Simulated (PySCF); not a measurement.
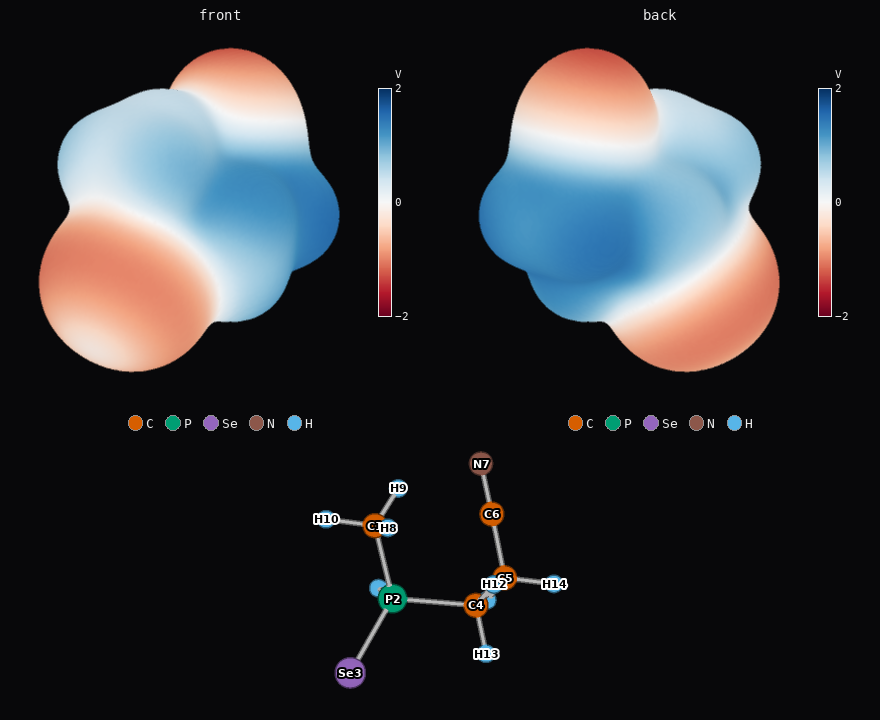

*C4H8NPSe. The molecular electrostatic potential painted on the density surface at 0.001 e/bohr³, seen from the front and from behind; the colour scale runs from red (negative) to blue (positive). The bare structure is drawn below in the same view.*

Geometry: GFN2-xTB.

Level of theory: B3LYP/def2-SVPD, SCF density, gas phase (PySCF 2.14.0).

```xyz
15

C    -1.5117    1.2056    0.1291
P    -1.0784   -0.2833   -0.8342
Se   -2.6644   -1.5592   -1.2572
C     0.3226   -1.1182    0.0407
C     1.7075   -0.6045   -0.3629
C     1.8455    0.8003   -0.0782
N     1.9273    1.9157    0.1571
H    -1.9586    0.8805    1.0695
H    -0.6457    1.8361    0.3186
H    -2.2622    1.7578   -0.4364
H    -0.4336    0.2648   -1.9502
H     0.1539   -0.9970    1.1157
H     0.2392   -2.1844   -0.1894
H     2.4836   -1.1482    0.1848
H     1.8706   -0.7580   -1.4347
```

Describe the electrostatic potential map.

The most negative region (about −1.2 V) lies over N7, the most positive (about +1.5 V) over H14 and H15. N7 is a likely acceptor of a hydrogen bond.

How polar is the molecule by this calculation?

Its dipole moment is 3.20 D.

The TDDFT B3LYP/def2-SVPD run behind this (15 atoms in its input) took 87 s on one thread of Arm Neoverse V1, with a peak memory of 0.87 GiB. The host was shared with other jobs.
